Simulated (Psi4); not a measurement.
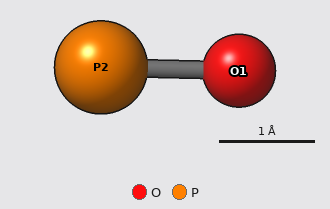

Fig. 1: The structure (ball-and-stick view, seen at a tilt; atoms are numbered from 1 in the order of the input).

PO: single-point calculation

- system: PO (Phosphorus monoxide), multiplicity 2, SMILES O=[P]
- method: CCSD/6-31G, UHF (Psi4 1.11)

The run did not end well. The geometry comes from this level: GFN2-xTB.

**The input (calc.dat)**
```
memory 1.6 GB

molecule system {
  0 2
  O      0.000000     0.000000     0.000000
  P      0.000000     0.000000     1.455090
  symmetry c1
}

set {
  basis 6-31G
  reference uhf
  puream true
  scf_type pk
  num_frozen_docc 6
  maxiter 100
  mom_start 5
}

energy_value = energy("ccsd")
```

Run on 1 thread of AMD EPYC (Zen 5), 64 GiB of memory available, shared host.

Run as:
```bash
psi4 -n 1 calc.dat calc.out
```

**Log**
```
Psi4 1.11 release

   => Loading Basis Set <=

    Name: 6-31G
    Role: ORBITAL
    Keyword: BASIS

         ---------------------------------------------------------
                                   SCF
                              UHF Reference
                        1 Threads,   1525 MiB Core
         ---------------------------------------------------------

  ==> Geometry <==

    Molecular point group: c1
    Full point group: C_inf_v

    Geometry (in Angstrom), charge = 0, multiplicity = 2:

       Center              X                  Y                   Z               Mass
    ------------   -----------------  -----------------  -----------------  -----------------
         O            0.000000000000     0.000000000000    -0.959567409422    15.994914619570
         P            0.000000000000     0.000000000000     0.495522590578    30.973761998420

  Running in c1 symmetry.

  Rotational constants: A = ************  B =      0.75483  C =      0.75483 [cm^-1]
  Rotational constants: A = ************  B =  22629.23788  C =  22629.23788 [MHz]
  Nuclear repulsion =   43.640781862565198

  Charge       = 0
  Multiplicity = 2
  Electrons    = 23
  Nalpha       = 12
  Nbeta        = 11

  ==> Algorithm <==

  SCF Algorithm Type is PK.
  DIIS enabled.
  MOM enabled.
  Fractional occupation disabled.
  Guess Type is SAD.
  Energy threshold   = 1.00e-08
  Density threshold  = 1.00e-08
  Integral threshold = 1.00e-12

  ==> Primary Basis <==

  Basis Set: 6-31G
    Blend: 6-31G
    Number of shells: 12
    Number of basis functions: 22
    Number of Cartesian functions: 22
    Spherical Harmonics?: true
    Max angular momentum: 1

  ==> Integral Setup <==

  Using in-core PK algorithm.
   Calculation information:
      Number of atoms:                   2
      Number of AO shells:              12
      Number of primitives:             40
      Number of atomic orbitals:        22
      Number of basis functions:        22

      Integral cutoff                 1.00e-12
      Number of threads:                 1

  Performing in-core PK
  Using 64262 doubles for integral storage.
  We computed 3003 shell quartets total.
  Whereas there are 3081 unique shell quartets.

  ==> DiskJK: Disk-Based J/K Matrices <==

    J tasked:                  Yes
    K tasked:                  Yes
    wK tasked:                  No
    Memory [MiB]:             1144
    Schwarz Cutoff:          1E-12

  Minimum eigenvalue in the overlap matrix is 6.3184208952E-02.
  Reciprocal condition number of the overlap matrix is 2.0511515554E-02.
    Using symmetric orthogonalization.

  ==> Pre-Iterations <==

  SCF Guess: Superposition of Atomic Densities via on-the-fly atomic UHF (no occupation information).

   -------------------------
    Irrep   Nso     Nmo
   -------------------------
     A         22      22
   -------------------------
    Total      22      22
   -------------------------

  ==> Iterations <==

                        Total Energy        Delta E     RMS |[F,P]|

   @UHF iter SAD:  -414.84476008614718   -4.14845e+02   0.00000e+00
   @UHF iter   1:  -415.35606546732754   -5.11305e-01   1.92153e-02 ADIIS/DIIS
   @UHF iter   2:  -415.35532698921679    7.38478e-04   2.15311e-02 ADIIS/DIIS
   @UHF iter   3:  -415.44486537500956   -8.95384e-02   1.13312e-03 ADIIS/DIIS
   @UHF iter   4:  -415.44556927152331   -7.03897e-04   4.38408e-04 ADIIS/DIIS
   @UHF iter   5:  -415.44569231781787   -1.23046e-04   1.40221e-04 ADIIS/DIIS/MOM
   @UHF iter   6:  -415.44572379298387   -3.14752e-05   9.64267e-05 DIIS/MOM
   @UHF iter   7:  -415.44574152095095   -1.77280e-05   9.32927e-05 DIIS/MOM
   @UHF iter   8:  -415.44575667192726   -1.51510e-05   9.36952e-05 DIIS/MOM
   @UHF iter   9:  -415.44572649225375    3.01797e-05   9.25149e-05 DIIS/MOM
[... 81 lines of further cycles ...]
   @UHF iter  91:  -415.44474160047673    4.86723e-04   7.21316e-04 ADIIS/DIIS/MOM
   @UHF iter  92:  -415.44461969476743    1.21906e-04   7.89016e-04 ADIIS/DIIS/MOM
   @UHF iter  93:  -415.44461860972831    1.08504e-06   7.95542e-04 ADIIS/DIIS/MOM
   @UHF iter  94:  -415.44455800806833    6.06017e-05   8.20301e-04 ADIIS/DIIS/MOM
   @UHF iter  95:  -415.44556104625150   -1.00304e-03   2.13069e-04 ADIIS/DIIS/MOM
   @UHF iter  96:  -415.44575540512227   -1.94359e-04   2.94534e-04 ADIIS/DIIS/MOM
   @UHF iter  97:  -415.44500241413203    7.52991e-04   5.98452e-04 ADIIS/DIIS/MOM
   @UHF iter  98:  -415.44505958179229   -5.71677e-05   5.66126e-04 ADIIS/DIIS/MOM
   @UHF iter  99:  -415.44511754957261   -5.79678e-05   5.44706e-04 ADIIS/DIIS/MOM
   @UHF iter 100:  -415.44517563623845   -5.80867e-05   5.12360e-04 ADIIS/DIIS/MOM

PsiException: Could not converge SCF iterations in 100 iterations.

  Failed to converge.

psi4.driver.p4util.exceptions.SCFConvergenceError: Could not converge SCF iterations in 100 iterations.

Printing out the relevant lines from the Psithon --> Python processed input file:
    core.set_global_option("PUREAM", "true")
    core.set_global_option("SCF_TYPE", "pk")
    core.set_global_option("NUM_FROZEN_DOCC", 6)
    core.set_global_option("MAXITER", 100)
    core.set_global_option("MOM_START", 5)
--> energy_value = energy("ccsd")

!-------------------------------------------------------!
!                                                       !
!  Could not converge SCF iterations in 100 iterations. !
!                                                       !
!-------------------------------------------------------!

    Psi4 run time: 0:00:00.59
```

**Outcome**

```json
{"quantity": "outcome", "value": "not converged"}
{"quantity": "wall time", "value": "1.2 s"}
{"quantity": "peak memory", "value": "0.18 GiB"}
```

**What went wrong**

The run did not converge: “Could not converge SCF iterations in 100 iterations.” Its last values are not results. The record of the run, not the program, notes: occupations held by overlap or a lasting level shift; may not be the lowest state.
